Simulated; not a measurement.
## N on W(100): change of the work function

Aim: the work function of W(100) at several coverages of N (hollow site), and the dipole that each adsorbate carries.

Main program and level: unnamed code; plane-wave DFT, PBE, built-in PAW.

### 1. The structure

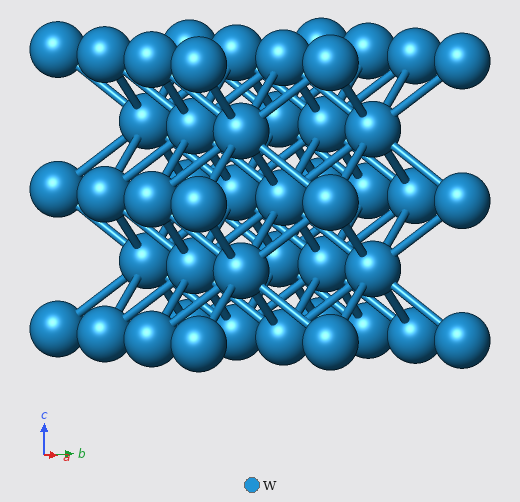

The cell as given, from the side, with the c axis up (tungsten blue). 3×2×1 cells are drawn. Some periodic images of atoms are drawn too.

The cell holds 5 atoms: 5 W. Cell: a = 3.160 Å, b = 3.160 Å, c = 24.320 Å, α = 90.0°, β = 90.0°, γ = 90.0°. Vacuum lies along c.

### 2. The clean slab

The bare slab comes first, as the zero from which every change is counted. The two lowest layers are held at bulk places and the upper ones relax. The dipole correction removes the false field that a one-sided slab makes across the periodic vacuum, so each face gets a flat vacuum level of its own.

Contents of input.yaml:

```yaml
crystal:
  lattice:
    - [3.16, 0.0, 0.0]
    - [0.0, 3.16, 0.0]
    - [0.0, 0.0, 24.32]
  atoms:
    - { symbol: W, position: [0.0, 0.0, 0.3700657895] }
    - { symbol: W, position: [0.5, 0.5, 0.4350328947] }
    - { symbol: W, position: [0.0, 0.0, 0.5] }
    - { symbol: W, position: [0.5, 0.5, 0.5649671053] }
    - { symbol: W, position: [0.0, 0.0, 0.6299342105] }
kpoints:
  mp_grid: { grid: [12, 12, 1] }
hamiltonian:
  xc: pbe
scf:
  occupations: { method: fermi_dirac, width: 0.1 }
  convergence: { dr2_threshold: 1.0e-08 }
efield:
  axis: 3
  dipole_correction: true
  ramp_position: 0.97
  ramp_width: 0.06
relax:
  f_tol: 0.02
  max_steps: 60
  constraints: [{ sites: [0, 1] }]
output:
  write_potential: true
  write_density: true
  volumetric_format: npy
```

Run with:

```
$ dft run input.yaml --threads 4 --pin off --max-ram 16384MiB --backend cpu --events-out ev --progress --plain --runs-dir out
```

Numbers of over 12 decimals in the logs are rounded to 6 here.

Output:

```text
Engine: dft, aarch64-unknown-linux-gnu
Pseudopotentials: kind: paw
Pseudopotential: W, paw, valence charge 14, recommended cutoff 420 eV (normal), W.paw
Functional definition: PBE
  parameter kappa = 0.804
  parameter beta = 0.066725
  exchange = pbe_x(kappa = kappa, mu = beta*pi^2/3)
  correlation = pbe_c(beta = beta)
Crystal: 5 atoms, lattice volume = 242.850 Å³
Basis set: ecut = 420 eV, 4785 PW (Γ), exchange–correlation on 48×48×360 points (8 copies of the dense FFT grid, shifted against one another)
Bands: 42, of which v1, the nominal top of the filled ones, is band 35 counted from 1 (34 counted from 0)
Symmetry: 8 space group operations
k-points: 28 of 144
Non-local potential: W, projectors of the file, l = 0: 3, l = 1: 2, l = 2: 2, l = 3: 1
PAW form: soft (Blöchl's): semilocal exchange-correlation on the pseudo side does not see the compensation charge
PAW one-centre angular grid: W, 590 points (default); XC on 64 Gauss nodes
Initial density: superposition of atomic densities (neutral atoms: chi_scale 0, normalization atom), corrected by the library's trained network
Initial wavefunctions: pseudopotential atomic-orbital guess
Functional: x = pbe(κ = 0.804, μ = 0.219515), c = pbe(β = 0.066725)
SCF iter   1: F=—  HF=-51918.951096 eV  |F-HF|=—  |Δ(HF+E_count)|=         —  Δρ=5.95e-3  dr2=2.55e-1  ethr=1.77e-3  p=0.000 e·Å  D=6.81e-15 V/Å  ΔV_dip=-0.00 eV  dr2_dipole=1.36e-7  V_vac-E_F(+/−)=4.35/4.35 eV  ⟨swp⟩=8.6  Hψ=5700  notcnv=0
efield: sawtooth ramp at fractional position 0.9700 (set: `efield.ramp_position`, or a place that a band, a saddle search or an elastic batch's reference lends), width 0.0600; the density the first Hamiltonian is built on has a dipole p = 0.000 e·Å; the dipole correction subtracts the counter field D = 6.81e-15 V/Å, which shifts the + side's vacuum level by -0.00 eV against the − side's; the planar-averaged density in the ramp window peaks in size at 1.3e-5 e/Å³
preconditioner: auto → LDOS  [metal: Δε(μ)=0.012 eV  Ē_g=4.218 eV  σ=0.100 eV  W_gap=0.03  n_scr=44 (ndim 8)  ℏωp=13.1 eV  f_vac=0.578  D(μ)=6.08/eV (n_scr^D=36)  β→1.0]
SCF iter   2: F=—  HF=-51918.934199 eV  |F-HF|=—  |Δ(HF+E_count)|=   1.69e-2  Δρ=4.40e-3  dr2=1.09e-1  ethr=3.64e-4  p=0.000 e·Å  D=4.17e-6 V/Å  ΔV_dip=-0.00 eV  dr2_dipole=3.08e-7  V_vac-E_F(+/−)=4.26/4.26 eV  ⟨swp⟩=2.3  Hψ=2028  notcnv=0
SCF iter   3: F=—  HF=-51918.923002 eV  |F-HF|=—  |Δ(HF+E_count)|=   1.12e-2  Δρ=1.09e-3  dr2=7.42e-3  ethr=1.56e-4  p=0.000 e·Å  D=2.29e-6 V/Å  ΔV_dip=-0.00 eV  dr2_dipole=1.82e-8  V_vac-E_F(+/−)=4.26/4.26 eV  ⟨swp⟩=2.0  Hψ=1782  notcnv=0
SCF iter   4: F=—  HF=-51918.923165 eV  |F-HF|=—  |Δ(HF+E_count)|=   1.63e-4  Δρ=3.17e-4  dr2=3.30e-4  ethr=1.06e-5  p=0.000 e·Å  D=1.72e-6 V/Å  ΔV_dip=-0.00 eV  dr2_dipole=1.10e-9  V_vac-E_F(+/−)=4.24/4.24 eV  ⟨swp⟩=2.3  Hψ=1596  notcnv=0
SCF iter   5: F=—  HF=-51918.923261 eV  |F-HF|=—  |Δ(HF+E_count)|=   9.64e-5  Δρ=1.24e-4  dr2=3.15e-5  ethr=4.72e-7  p=0.000 e·Å  D=1.00e-6 V/Å  ΔV_dip=-0.00 eV  dr2_dipole=1.38e-10  V_vac-E_F(+/−)=4.23/4.23 eV  ⟨swp⟩=3.1  Hψ=2006  notcnv=0
SCF iter   6: F=—  HF=-51918.923293 eV  |F-HF|=—  |Δ(HF+E_count)|=   3.16e-5  Δρ=4.17e-5  dr2=4.78e-6  ethr=4.50e-8  p=0.000 e·Å  D=1.96e-7 V/Å  ΔV_dip=-0.00 eV  dr2_dipole=5.97e-16  V_vac-E_F(+/−)=4.23/4.23 eV  ⟨swp⟩=2.6  Hψ=2033  notcnv=0
SCF iter   7: F=—  HF=-51918.923579 eV  |F-HF|=—  |Δ(HF+E_count)|=   2.87e-4  Δρ=1.09e-5  dr2=2.41e-7  ethr=6.83e-9  p=0.000 e·Å  D=5.72e-8 V/Å  ΔV_dip=-0.00 eV  dr2_dipole=9.73e-12  V_vac-E_F(+/−)=4.23/4.23 eV  ⟨swp⟩=3.0  Hψ=2273  notcnv=0
SCF iter   8: F=—  HF=-51918.923580 eV  |F-HF|=—  |Δ(HF+E_count)|=   8.23e-7  Δρ=2.94e-6  dr2=3.54e-8  ethr=3.44e-10  p=-0.000 e·Å  D=-2.19e-9 V/Å  ΔV_dip=0.00 eV  dr2_dipole=1.09e-13  V_vac-E_F(+/−)=4.23/4.23 eV  ⟨swp⟩=3.1  Hψ=2343  notcnv=0
SCF iter   9: F=-51918.923580 eV  HF=-51918.923580 eV  |F-HF|=8.37e-9  |Δ(HF+E_count)|=   5.98e-8  Δρ=8.67e-7  dr2=5.35e-9  ethr=1.43e-11  p=-0.000 e·Å  D=-1.94e-8 V/Å  ΔV_dip=0.00 eV  dr2_dipole=1.47e-12  V_vac-E_F(+/−)=4.23/4.23 eV  ⟨swp⟩=11.4  Hψ=8999  notcnv=0
SCF 1 converged in 9 iterations: F = -51918.923580 eV  dr2 = 5.35e-9
  greatest PAW one-centre occupation: 1.000 electrons in one spin orbital (limit 2), on the W atom at site 0 (counted from 0), in its partial waves of l = 0
relax step   1: F+E_penalty+E_count = -51918.92358024 eV  Δ(F+E_penalty+E_count) = +0.000e0 eV  max|allowed force component| = 1.592e0 eV/Å  Δτ_max = 0.0000 Å  (9 SCF iters, accepted)
Initial density: handed on by an earlier stage of this run
Initial wavefunctions: those handed on with the density
SCF iter   1: F=—  HF=-51918.860680 eV  |F-HF|=—  |Δ(HF+E_count)|=         —  Δρ=1.54e-2  dr2=6.16e0  ethr=3.10e-3  p=-0.000 e·Å  D=-1.58e-7 V/Å  ΔV_dip=0.00 eV  dr2_dipole=1.87e0  V_vac-E_F(+/−)=4.30/4.30 eV  ⟨swp⟩=6.5  Hψ=3751  notcnv=0
efield: sawtooth ramp at fractional position 0.9700 (set: `efield.ramp_position`, or a place that a band, a saddle search or an elastic batch's reference lends), width 0.0600; the density the first Hamiltonian is built on has a dipole p = -0.000 e·Å; the dipole correction subtracts the counter field D = -1.58e-7 V/Å, which shifts the + side's vacuum level by +0.00 eV against the − side's; the planar-averaged density in the ramp window peaks in size at 1.5e-6 e/Å³
preconditioner: auto → LDOS  [metal: Δε(μ)=0.006 eV  Ē_g=4.379 eV  σ=0.100 eV  W_gap=0.01  n_scr=44 (ndim 8)  ℏωp=13.1 eV  f_vac=0.587  D(μ)=5.24/eV (n_scr^D=14)  β→1.0]
SCF iter   2: F=—  HF=-51918.713984 eV  |F-HF|=—  |Δ(HF+E_count)|=   1.47e-1  Δρ=5.16e-3  dr2=4.47e-1  ethr=3.10e-3  p=0.010 e·Å  D=7.11e-3 V/Å  ΔV_dip=-0.17 eV  dr2_dipole=4.53e-2  V_vac-E_F(+/−)=4.02/4.20 eV  ⟨swp⟩=2.5  Hψ=1825  notcnv=0
SCF iter   3: F=—  HF=-51918.691290 eV  |F-HF|=—  |Δ(HF+E_count)|=   2.27e-2  Δρ=2.17e-3  dr2=7.74e-2  ethr=6.38e-4  p=0.001 e·Å  D=9.34e-4 V/Å  ΔV_dip=-0.02 eV  dr2_dipole=4.37e-3  V_vac-E_F(+/−)=4.21/4.23 eV  ⟨swp⟩=2.5  Hψ=1825  notcnv=0
SCF iter   4: F=—  HF=-51918.684666 eV  |F-HF|=—  |Δ(HF+E_count)|=   6.62e-3  Δρ=4.62e-4  dr2=2.96e-3  ethr=1.11e-4  p=0.004 e·Å  D=2.87e-3 V/Å  ΔV_dip=-0.07 eV  dr2_dipole=7.96e-4  V_vac-E_F(+/−)=4.16/4.23 eV  ⟨swp⟩=2.2  Hψ=1741  notcnv=0
SCF iter   5: F=—  HF=-51918.684365 eV  |F-HF|=—  |Δ(HF+E_count)|=   3.01e-4  Δρ=1.49e-4  dr2=1.60e-4  ethr=4.23e-6  p=0.004 e·Å  D=3.15e-3 V/Å  ΔV_dip=-0.08 eV  dr2_dipole=3.00e-6  V_vac-E_F(+/−)=4.15/4.23 eV  ⟨swp⟩=2.4  Hψ=1933  notcnv=0
[...]
SCF iter   6: F=—  HF=-51919.034438 eV  |F-HF|=—  |Δ(HF+E_count)|=   2.45e-6  Δρ=3.86e-5  dr2=9.60e-6  ethr=8.13e-8  p=0.007 e·Å  D=5.01e-3 V/Å  ΔV_dip=-0.12 eV  dr2_dipole=2.38e-6  V_vac-E_F(+/−)=4.13/4.25 eV  ⟨swp⟩=2.0  Hψ=1754  notcnv=0
SCF iter   7: F=—  HF=-51919.034732 eV  |F-HF|=—  |Δ(HF+E_count)|=   2.94e-4  Δρ=1.68e-5  dr2=1.14e-6  ethr=1.37e-8  p=0.006 e·Å  D=4.83e-3 V/Å  ΔV_dip=-0.12 eV  dr2_dipole=2.79e-7  V_vac-E_F(+/−)=4.13/4.25 eV  ⟨swp⟩=2.3  Hψ=1674  notcnv=0
SCF iter   8: F=—  HF=-51919.034732 eV  |F-HF|=—  |Δ(HF+E_count)|=   3.20e-7  Δρ=6.21e-6  dr2=1.03e-7  ethr=1.62e-9  p=0.006 e·Å  D=4.79e-3 V/Å  ΔV_dip=-0.12 eV  dr2_dipole=1.66e-10  V_vac-E_F(+/−)=4.13/4.25 eV  ⟨swp⟩=2.5  Hψ=1992  notcnv=0
SCF iter   9: F=—  HF=-51919.034733 eV  |F-HF|=—  |Δ(HF+E_count)|=   1.32e-7  Δρ=2.55e-6  dr2=3.68e-8  ethr=1.43e-11  p=0.006 e·Å  D=4.77e-3 V/Å  ΔV_dip=-0.12 eV  dr2_dipole=6.24e-10  V_vac-E_F(+/−)=4.13/4.25 eV  ⟨swp⟩=12.2  Hψ=9836  notcnv=0
SCF iter  10: F=-51919.034733 eV  HF=-51919.034733 eV  |F-HF|=8.15e-9  |Δ(HF+E_count)|=   8.21e-9  Δρ=7.82e-7  dr2=2.91e-9  ethr=1.43e-11  p=0.006 e·Å  D=4.77e-3 V/Å  ΔV_dip=-0.12 eV  dr2_dipole=2.47e-11  V_vac-E_F(+/−)=4.13/4.25 eV  ⟨swp⟩=9.2  Hψ=8766  notcnv=0
SCF 3 converged in 10 iterations: F = -51919.034733 eV  dr2 = 2.91e-9
relax step   3: F+E_penalty+E_count = -51919.03473260 eV  Δ(F+E_penalty+E_count) = -1.112e-1 eV  max|allowed force component| = 2.016e-1 eV/Å  Δτ_max = 0.0990 Å  (10 SCF iters, accepted)
SCF iter   1: F=—  HF=-51919.036582 eV  |F-HF|=—  |Δ(HF+E_count)|=         —  Δρ=7.31e-4  dr2=7.74e-3  ethr=3.62e-4  p=0.006 e·Å  D=4.77e-3 V/Å  ΔV_dip=-0.12 eV  dr2_dipole=1.41e-3  V_vac-E_F(+/−)=4.13/4.25 eV  ⟨swp⟩=1.9  Hψ=1723  notcnv=0
efield: sawtooth ramp at fractional position 0.9700 (set: `efield.ramp_position`, or a place that a band, a saddle search or an elastic batch's reference lends), width 0.0600; the density the first Hamiltonian is built on has a dipole p = 0.006 e·Å; the dipole correction subtracts the counter field D = 4.77e-3 V/Å, which shifts the + side's vacuum level by -0.12 eV against the − side's; the planar-averaged density in the ramp window peaks in size at 2.1e-6 e/Å³
preconditioner: auto → LDOS  [metal: Δε(μ)=0.017 eV  Ē_g=4.256 eV  σ=0.100 eV  W_gap=0.04  n_scr=44 (ndim 8)  ℏωp=13.1 eV  f_vac=0.581  D(μ)=6.09/eV (n_scr^D=36)  β→1.0]
SCF iter   2: F=—  HF=-51919.036463 eV  |F-HF|=—  |Δ(HF+E_count)|=   1.19e-4  Δρ=4.41e-4  dr2=2.28e-3  ethr=1.11e-5  p=0.006 e·Å  D=4.44e-3 V/Å  ΔV_dip=-0.11 eV  dr2_dipole=2.62e-5  V_vac-E_F(+/−)=4.14/4.25 eV  ⟨swp⟩=2.0  Hψ=1771  notcnv=0
SCF iter   3: F=—  HF=-51919.036284 eV  |F-HF|=—  |Δ(HF+E_count)|=   1.79e-4  Δρ=1.27e-4  dr2=1.73e-4  ethr=3.26e-6  p=0.006 e·Å  D=4.65e-3 V/Å  ΔV_dip=-0.11 eV  dr2_dipole=2.42e-8  V_vac-E_F(+/−)=4.14/4.25 eV  ⟨swp⟩=2.1  Hψ=1634  notcnv=0
SCF iter   4: F=—  HF=-51919.036259 eV  |F-HF|=—  |Δ(HF+E_count)|=   2.49e-5  Δρ=2.81e-5  dr2=2.75e-6  ethr=2.47e-7  p=0.006 e·Å  D=4.59e-3 V/Å  ΔV_dip=-0.11 eV  dr2_dipole=2.07e-8  V_vac-E_F(+/−)=4.14/4.25 eV  ⟨swp⟩=3.1  Hψ=1945  notcnv=0
SCF iter   5: F=—  HF=-51919.036537 eV  |F-HF|=—  |Δ(HF+E_count)|=   2.78e-4  Δρ=1.20e-5  dr2=5.50e-7  ethr=3.93e-9  p=0.006 e·Å  D=4.56e-3 V/Å  ΔV_dip=-0.11 eV  dr2_dipole=7.15e-9  V_vac-E_F(+/−)=4.14/4.25 eV  ⟨swp⟩=2.9  Hψ=2276  notcnv=0
SCF iter   6: F=—  HF=-51919.036538 eV  |F-HF|=—  |Δ(HF+E_count)|=   4.48e-7  Δρ=5.04e-6  dr2=1.34e-7  ethr=7.85e-10  p=0.006 e·Å  D=4.56e-3 V/Å  ΔV_dip=-0.11 eV  dr2_dipole=2.24e-9  V_vac-E_F(+/−)=4.14/4.25 eV  ⟨swp⟩=2.3  Hψ=1805  notcnv=0
SCF iter   7: F=—  HF=-51919.036538 eV  |F-HF|=—  |Δ(HF+E_count)|=   1.56e-7  Δρ=1.69e-6  dr2=1.86e-8  ethr=1.91e-10  p=0.006 e·Å  D=4.56e-3 V/Å  ΔV_dip=-0.11 eV  dr2_dipole=2.72e-10  V_vac-E_F(+/−)=4.14/4.25 eV  ⟨swp⟩=2.4  Hψ=1669  notcnv=0
SCF iter   8: F=-51919.036538 eV  HF=-51919.036538 eV  |F-HF|=9.17e-10  |Δ(HF+E_count)|=   2.06e-8  Δρ=2.85e-7  dr2=4.76e-10  ethr=1.43e-11  p=0.006 e·Å  D=4.56e-3 V/Å  ΔV_dip=-0.11 eV  dr2_dipole=4.89e-11  V_vac-E_F(+/−)=4.14/4.25 eV  ⟨swp⟩=11.2  Hψ=8810  notcnv=0
SCF 4 converged in 8 iterations: F = -51919.036538 eV  dr2 = 4.76e-10
relax step   4: F+E_penalty+E_count = -51919.03653794 eV  Δ(F+E_penalty+E_count) = -1.805e-3 eV  max|allowed force component| = 1.013e-2 eV/Å  Δτ_max = 0.0132 Å  (8 SCF iters, accepted)
NSCF: frozen V_eff on 28 k-points
the band table was solved once a step of the walk had ended and its energy, with any forces and stress, was formed, with the checks that follow a solve (5706 applications of the Hamiltonian). They found nothing against the state; the energy, forces and stress were not computed again (output.eigenvalues in the input reference)
WARN: The output density's exchange-correlation potential varies sharply where the density is thin. Do not read a vacuum level from v_tot or v_xc, or from such a field of the output density. On a cell that repeats whose density bears no net charge and no dipole along the vacuum's axis use v_es (v_loc + v_h of the components); under efield.dipole_correction with no amplitude use v_es + v_field, which holds any externa [...]
SCF converged after 8 iterations
Free energy (F): -51919.036538 eV
Harris-Foulkes:  -51919.036538 eV  (|F-HF|=9.17e-10)
Internal energy: -51918.841452 eV  (E = F + TS)
E sigma→0 (E₀):  -51918.938995 eV
Entropy (-TS):   -0.195086 eV (-39.017 meV/atom)
Fermi energy:    4.625999 eV
Dipole field:    D = 0.004553 V/Å  (p = 0.006111 e·Å, saw-weighted, corrected)
Work function:   Φ+ = 4.1402 eV   Φ− = 4.2509 eV
Levels:          The Fermi level and band energies are counted from a zero that moves with the ramp; work functions are not
--- Per-component energies (eV) ---
  E_band       = -1645.874117
  E_kinetic    = 2239.392053
  E_local      = -86026.431704  (includes V_loc(G=0)·N_el)
  E_nonlocal   = 8.030762
  E_hartree    = 41971.393780
  E_xc         = -1327.462600
  E_vxc        = -1184.410986  (∫ρ·V_xc dr)
  E_paw        = -42812.968297  (= ΣΔE_a)
  E_vpaw       = -625.239658  (= ΣTr[D̂ρ^β])
  E_aug_tail   = -0.000292  (compensation charges beyond the density's cutoff)
  E_efield     = 0.000014  (sawtooth field / dipole correction)
  E_vefield    = 0.001484  (∫n·V_field dr)
  E_ewald      = 34029.204834
  E_smearing   = -0.195086  (= −TS)
  E_closure    = -0.000000  (closes the sum)
  Σ components = -51919.036538   (vs F -51919.036538, Δ=0.00e0)
--- Forces (eV/Å), atoms counted from 1 ---
  atom   1  W      0.00000000    -0.00000000     1.17619827
  atom   2  W     -0.00000000     0.00000000    -1.16365842
  atom   3  W      0.00000000     0.00000000     0.00643896
  atom   4  W     -0.00000000     0.00000000    -0.00883341
  atom   5  W     -0.00000000     0.00000000    -0.01013391
  max |Σ_I F_I| component: 1.15e-5 eV/Å
--- Band table (eV; the first three rows and the last of 28) ---
  k-point 0: bands = [... 31 lower, 3.9668, 3.9668, 4.2629, 4.3964, 4.5526, 4.7209, 4.7256, 4.7256, ... 3 higher]
  k-point 1: bands = [... 31 lower, 3.9951, 4.0760, 4.0848, 4.3099, 4.4402, 4.6657, 5.2346, 5.2855, ... 3 higher]
  k-point 2: bands = [... 31 lower, 3.8308, 3.8974, 3.9275, 4.0569, 4.7980, 5.0730, 5.4757, 5.6383, ... 3 higher]
  k-point 27: bands = [... 31 lower, 3.6812, 3.6812, 6.3929, 6.3929, 6.4506, 6.5904, 7.0051, 7.0051, ... 3 higher]
--- Relaxed structure (4 steps of the walk, 3 accepted, 0 SCFs on fresh bases) ---
  F+E_penalty+E_count = -51919.03653794 eV   max|allowed force component| = 1.013e-2 eV/Å
  atoms:
    - { symbol: W, position: [0.0, 0.0, 0.3700657895] }
    - { symbol: W, position: [0.500000, 0.500000, 0.435033] }
    - { symbol: W, position: [0, 0, 0.499966] }
    - { symbol: W, position: [0.500000, 0.500000, 0.567590] }
    - { symbol: W, position: [-5.274927382685451e-18, 0, 0.626407] }
```

Wall time 32 s (4 threads of Arm Neoverse V1, shared host); peak memory 0.63 GiB.

Relaxation path:

```
step  energy less that of the first step (eV)  largest force component (eV/Å)
   1                                   0.0000                          1.5923
   2                                   0.2389                          2.9711
   3                                  -0.1112                          0.2016
   4                                  -0.1130                          0.0101
```

Relaxation step 2 was tried and not accepted.

The run keeps the 8 symmetry operations that it works with, so distortions that break them were not tested.

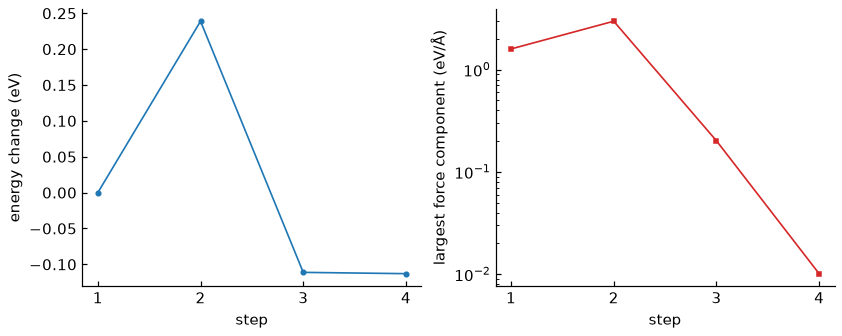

Energy and largest force along the relaxation.

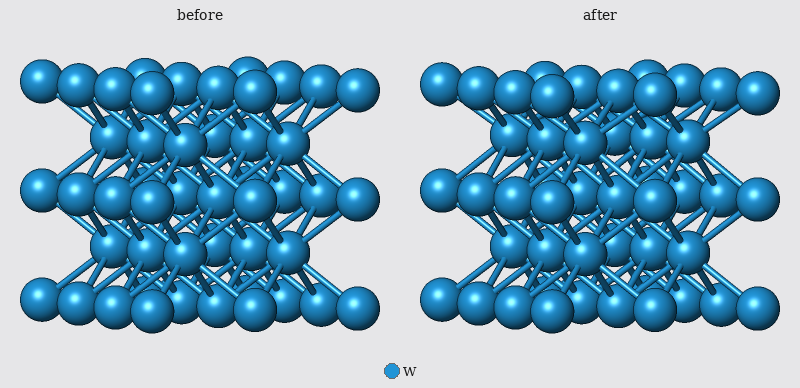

The structure before and after the relaxation, drawn at the same scale.

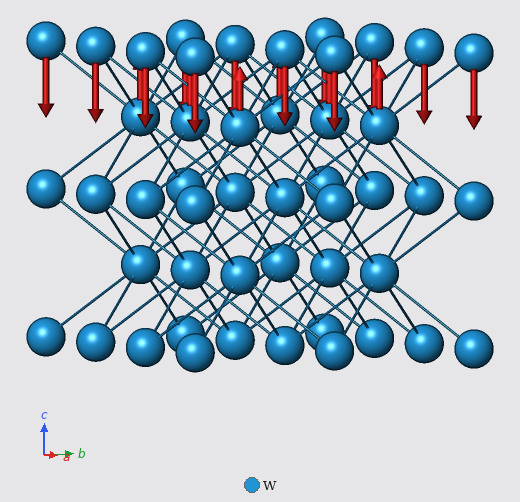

Displacements in the relaxation, exaggerated; the longest in the cell stands for 0.09 Å. 3×2×1 cells are drawn. Some periodic images of atoms are drawn too.

The atoms that moved most (Å):

```
atom     dx     dy      dz  length
  W5  0.000  0.000  -0.086   0.086
  W4  0.000  0.000   0.064   0.064
```

The relaxed structure:

```xyz
5
Lattice="3.1600 0.0000 0.0000 0.0000 3.1600 0.0000 0.0000 0.0000 24.3200" Properties=species:S:1:pos:R:3
W     0.0000    0.0000    9.0000
W     1.5800    1.5800   10.5800
W     0.0000    0.0000   12.1592
W     1.5800    1.5800   13.8038
W     0.0000    0.0000   15.2342
```

This step gave:

| Quantity | Value |
| --- | --- |
| energy at zero smearing | -51918.9390 eV |
| work function, upper face | 4.140 eV |
| work function, lower face | 4.251 eV |
| dipole along the normal | 0.006111 e·Å |
| step between the vacuum levels | -0.1107 eV |

Running mean over 1.58 Å of the planar mean; the ramp of the sawtooth is left out. The electron's electrostatic potential energy less the Fermi level by z:

```
z (Å)  electron's electrostatic potential energy less the Fermi level (eV)
    3                                                                 4.25
    4                                                                 4.25
    5                                                                 4.24
    6                                                                 4.16
    7                                                                 3.41
    8                                                                -2.58
    9                                                                -11.3
   10                                                                -12.4
   11                                                                -12.6
   12                                                                -12.6
   13                                                                -12.0
   14                                                                -13.4
   15                                                                -13.0
   16                                                                -5.21
   17                                                                 2.77
   18                                                                 3.99
   19                                                                 4.12
   20                                                                 4.14
   21                                                                 4.14
```

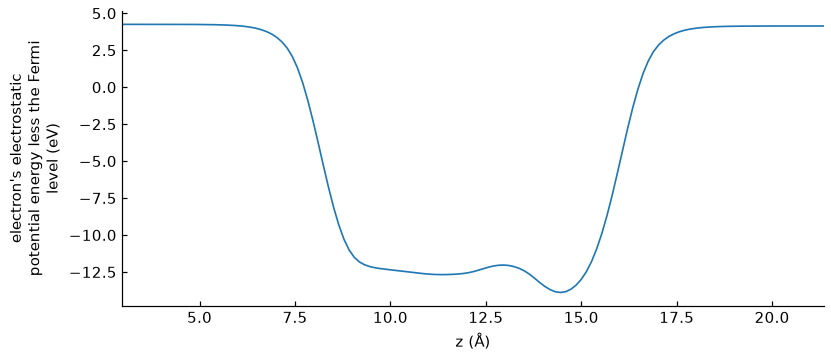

Electron's electrostatic potential energy less the Fermi level, plotted against z.

The relaxation took 4 steps and lowered the energy by 0.11 eV; the largest force on the free atoms ends at 0.010 eV/Å.

The work function of the upper face is 4.14 eV.

(Part 1 of 4 ends here.)

[Logs are printed without paths, hosts, clocks, repeated set-up lines and the standing remarks that a program may print on its own settings, such as how far it seeks lower states.]

[Hosts, paths, dates, database ids (printed as entryN), source tags and the programs' standing remarks are cut or masked in the printed files.]

[Maps of the electrostatic potential energy from the program leave out the sawtooth potential of an applied field or a dipole correction, so their vacuum need not be flat; planar profiles and work functions include it.]
